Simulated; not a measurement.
## GdO: single-point calculation

GdO (4 atoms in the cell), computed with DFT, PBE, plane waves, PAW.

The structure was built on a prototype by a generator; it need not be a known phase. The run did not end well.

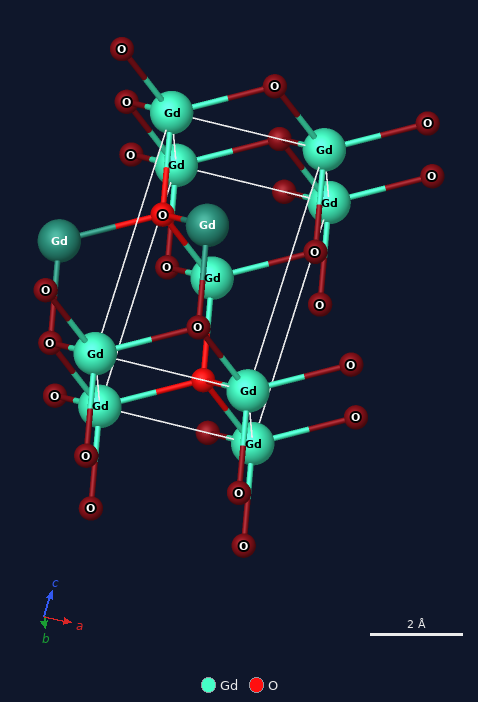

**Figure 1.** The structure (ball-and-stick view of the reduced cell, seen at an oblique angle; neighbours outside the cell are drawn fainter).

### Outcome

| quantity | value |
| --- | --- |
| outcome | stopped at the time limit |
| space group (tolerance 0.01 Å) | R3m (160) |
| hardware | 2 threads of Arm Neoverse N1, 60 GiB of memory available, shared host |
| wall time | 3.8 min (CPU time 7.1 min) |
| peak memory | 1.2 GiB |

Settings chosen away from the usual ones: scf.algorithm = "direct_min", scf.occupations.method = "gaussian", scf.occupations.width = 0.05. The run was cut off by its time limit, so the output is incomplete. Notes on the run: Warning: RAYON_NUM_THREADS=2 ignored (pool sized by the plan → 2); use --threads N.

### The input
```yaml
crystal:
  lattice:
    - [1.24828618929e-11, 2.688772440512, 2.688772440488]
    - [2.688772440512, 1.24828618929e-11, 2.688772440488]
    - [5.382456633233, 5.382456633233, -0.004911752283311]
  atoms:
    - { symbol: Gd, position: [-0.0004493437, -0.0004493437, 0.0006740156], spin: 7.0 }
    - { symbol: O, position: [0.2504493237, 0.2504493237, 0.1243260145] }
    - { symbol: Gd, position: [-0.0004514183, -0.0004514183, 0.5006771275], spin: -7.0 }
    - { symbol: O, position: [0.2504514385, 0.2504514385, 0.6243228423] }
basis:
  ecutwfc: 420
  ecutrho_ratio: 4
kpoints:
  mp_grid: { grid: [12, 12, 6] }
hamiltonian:
  xc: pbe
scf:
  occupations: { method: gaussian, width: 0.05 }
  algorithm: direct_min
output:
  forces: true
  stress: true
magnetization:
  spin_polarized: true
```

Run as:
```bash
dft run input.yaml --threads 2 --pin off --max-ram 3072MiB --backend cpu --events-out ev --progress --plain --runs-dir out
```

### The program's output
```
Engine: dft, aarch64-unknown-linux-gnu
Pseudopotentials: kind: paw
Pseudopotential: Gd, paw, valence charge 18, recommended cutoff 420 eV (normal), Gd.paw
Pseudopotential: O, paw, valence charge 6, recommended cutoff 420 eV (normal), O.paw
Functional definition: PBE
  parameter kappa = 0.804
  parameter beta = 0.06672455060314922
  exchange = pbe_x(kappa = kappa, mu = beta*pi^2/3)
  correlation = pbe_c(beta = beta)
Crystal: 4 atoms, lattice volume = 77.860 Å³
Basis set: ecut = 420 eV, 1527 PW (Γ), exchange–correlation on 54×54×108 points (8 copies of the dense FFT grid, shifted against one another)
Bands: 38, of which v1, the nominal top of the filled ones, is band 24 counted from 1 (23 counted from 0)
Symmetry: 6 space group operations
Space group: R3m (ITA 160), of the structure as read, at distance tolerance 4.3e-5 Å
Magnetic group: BNS 160.68 (UNI 1298), of the structure as read, at distance tolerance 4.3e-5 Å
k-points: 98 of 864 (time reversal used)
Non-local potential: Gd, projectors of the file, l = 0: 3, l = 1: 2, l = 2: 2, l = 3: 3
Non-local potential: O, projectors of the file, l = 0: 2, l = 1: 2, l = 2: 1
PAW form: soft (Blöchl's): semilocal exchange-correlation on the pseudo side does not see the compensation charge
PAW one-centre angular grid: Gd, 590 points (default); XC on 64 Gauss nodes
PAW one-centre angular grid: O, 110 points (default); XC on 64 Gauss nodes
Initial density: superposition of atomic densities (chi_scale 0.1, normalization cell, long waves kept (reshape's long-wave potential 0.00 eV rms))
Starting moments: Σ|m| = 14 μB on 2 of 4 sites
Starting magnetic order: antiferromagnet; a translation exchanges its spin sublattices: spin-degenerate at every k-point
Initial wavefunctions: pseudopotential atomic-orbital guess
Functional: x = pbe(κ = 0.804, μ = 0.2195149727645171), c = pbe(β = 0.06672455060314922)
WARN: the translation (0, 0, 0.5) carries every atom to within crystal.symmetry.tolerance of an atom of its element with the starting moment reversed, but both spin channels are solved: site 1 translated lies 4.36e-6 (fractional; 1.97e-5 Å) from site 3 (counted from 0 in this solve's list of atoms, which can differ from the deck's where the deck declares a space group, asks for a supercell or sets defects), and one channel is solved only where every such distance is under 5.68e-14 (fractional). A two-channel solve makes about twice the Hamiltonian applications of a one-channel solve. Where the deck types every atom, coordinates typed digit for digit as the partner's plus the translation, between 0 and 1 (0.2553 and 0.7553), lie under that distance; relaxed ones, or ones converted from Cartesian, may not. crystal.symmetry.spin_inversion_symmetry: false solves both channels without this notice (see the input reference for what else it changes)
iter 1 solved again at ethr=1.32e-2 eV; its pass at ethr=1.00e-1 eV (dr2=6.34e0 eV) is discarded
SCF iter   1: F=—  HF=-19806.137874 eV  |F-HF|=—  |Δ(HF+E_count)|=         —  Δρ=4.71e-2 (↑4.71e-2 ↓4.71e-2)  dr2=6.42e0  dr2_m=9.01e-2  M=-0.000 μB ∫|m|=13.677 μB  β_m=0.30  ethr=1.32e-2  ⟨swp⟩=2.3  Hψ=33384  notcnv=0
Mixer restart at iter 1: flushing history
preconditioner: auto → Resta (q_TF=auto, 2.517 Å⁻¹)  ε∞=6.3  [insulator: Δε(μ)=0.055 eV  Ē_g=12.120 eV  σ=0.050 eV  W_gap=0.54  n_scr=22 (ndim 8)  ℏωp=27.9 eV  f_vac=0.000  D(μ)=3.30/eV (n_scr^D=28)  ε∞_Penn≈6.3]
spin=Collinear: Resta preconditioning applied to the charge; magnetization (m = ρ↑ − ρ↓) channel mixes plain (no charge-response kernel on spin).
SCF iter   2: F=—  HF=-19804.961970 eV  |F-HF|=—  |Δ(HF+E_count)|=    1.18e0  Δρ=2.08e-2 (↑2.08e-2 ↓2.08e-2)  dr2=1.26e0  dr2_m=7.34e-2  M=0.000 μB ∫|m|=13.717 μB  β_m=0.39  ethr=1.32e-2  ⟨swp⟩=2.7  Hψ=15170  notcnv=0
preconditioner: auto → Kerker (q_TF=auto, 2.517 Å⁻¹)  [metal: Δε(μ)=0.028 eV  Ē_g=12.280 eV  σ=0.050 eV  W_gap=0.30  n_scr=22 (ndim 8)  ℏωp=27.9 eV  f_vac=0.000  D(μ)=3.70/eV (n_scr^D=28)]
spin=Collinear: Kerker preconditioning applied to the charge; magnetization (m = ρ↑ − ρ↓) channel mixes plain (no charge-response kernel on spin).
SCF iter   3: F=—  HF=-19804.935437 eV  |F-HF|=—  |Δ(HF+E_count)|=   2.65e-2  Δρ=1.06e-2 (↑1.06e-2 ↓1.06e-2)  dr2=3.34e-1  dr2_m=2.04e-2  M=0.000 μB ∫|m|=13.845 μB  ethr=2.62e-3  ⟨swp⟩=4.9  Hψ=22042  notcnv=0  defer=26
Mixer restart at iter 3: flushing history
SCF iter   4: F=—  HF=-19805.089614 eV  |F-HF|=—  |Δ(HF+E_count)|=   1.54e-1  Δρ=7.82e-3 (↑6.96e-3 ↓7.82e-3)  dr2=3.52e-2  dr2_m=2.90e-2  M=0.005 μB ∫|m|=14.398 μB  ethr=6.96e-4  ⟨swp⟩=4.1  Hψ=21004  notcnv=0  defer=32
Mixer restart at iter 4: flushing history
SCF iter   5: F=—  HF=-19805.180434 eV  |F-HF|=—  |Δ(HF+E_count)|=   9.08e-2  Δρ=1.59e-3 (↑1.07e-3 ↓1.59e-3)  dr2=7.65e-3  dr2_m=2.30e-4  M=-0.002 μB ∫|m|=14.874 μB  ethr=7.33e-5  ⟨swp⟩=6.0  Hψ=25567  notcnv=0  defer=55
Mixer restart at iter 5: flushing history
SCF iter   6: F=—  HF=-19805.181085 eV  |F-HF|=—  |Δ(HF+E_count)|=   6.51e-4  Δρ=1.10e-3 (↑8.07e-4 ↓1.10e-3)  dr2=2.17e-3  dr2_m=5.06e-4  M=-0.000 μB ∫|m|=14.904 μB  ethr=1.59e-5  ⟨swp⟩=4.0  Hψ=17431  notcnv=0  defer=39
iter 7 solved again at ethr=4.37e-7 eV; its pass at ethr=4.53e-6 eV (dr2=2.10e-4 eV) is discarded
SCF iter   7: F=—  HF=-19805.180917 eV  |F-HF|=—  |Δ(HF+E_count)|=   1.68e-4  Δρ=3.97e-4 (↑3.97e-4 ↓1.67e-4)  dr2=2.24e-4  dr2_m=1.72e-5  M=0.000 μB ∫|m|=14.906 μB  ethr=4.37e-7  ⟨swp⟩=4.8  Hψ=28942  notcnv=0  defer=143
SCF iter   8: F=—  HF=-19805.180879 eV  |F-HF|=—  |Δ(HF+E_count)|=   3.82e-5  Δρ=1.01e-4 (↑8.41e-5 ↓1.01e-4)  dr2=2.07e-5  dr2_m=3.68e-7  M=-0.000 μB ∫|m|=14.913 μB  ethr=4.37e-7  ⟨swp⟩=3.1  Hψ=13797  notcnv=0  defer=7
SCF iter   9: F=—  HF=-19805.180874 eV  |F-HF|=—  |Δ(HF+E_count)|=   5.30e-6  Δρ=4.75e-5 (↑4.75e-5 ↓2.81e-5)  dr2=2.91e-6  dr2_m=3.37e-7  M=0.000 μB ∫|m|=14.913 μB  ethr=4.31e-8  ⟨swp⟩=3.9  Hψ=13861  notcnv=0  defer=1
Mixer restart at iter 9: flushing history
SCF iter  10: F=—  HF=-19805.180873 eV  |F-HF|=—  |Δ(HF+E_count)|=   5.56e-7  Δρ=6.68e-6 (↑6.68e-6 ↓4.77e-6)  dr2=6.62e-8  dr2_m=7.85e-9  M=-0.000 μB ∫|m|=14.914 μB  ethr=6.07e-9  ⟨swp⟩=3.2  Hψ=13318  notcnv=0  defer=2
Mixer restart at iter 10: flushing history
SCF iter  11: F=—  HF=-19805.180873 eV  |F-HF|=—  |Δ(HF+E_count)|=   5.13e-8  Δρ=4.72e-6 (↑4.72e-6 ↓4.62e-6)  dr2=4.79e-8  dr2_m=2.05e-9  M=0.000 μB ∫|m|=14.914 μB  ethr=1.38e-10  ⟨swp⟩=5.1  Hψ=22940  notcnv=0
```

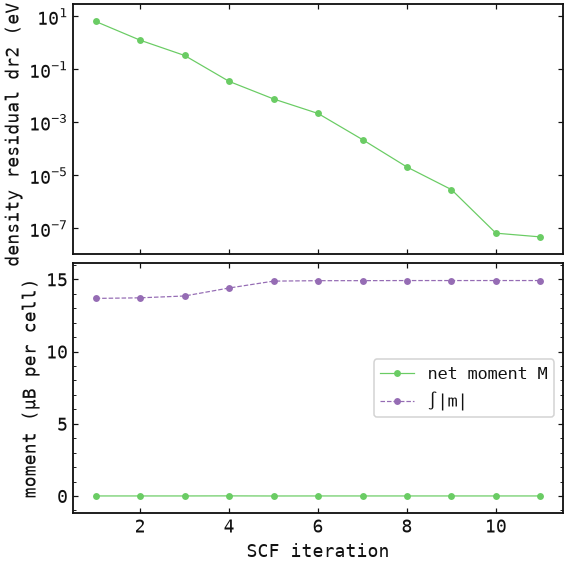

**Figure 2.** Convergence of the self-consistent field: density residual dr2 and magnetic moment against the SCF iteration. The run ended after 11 iterations. The net moment stays at 0.0 μB per cell.
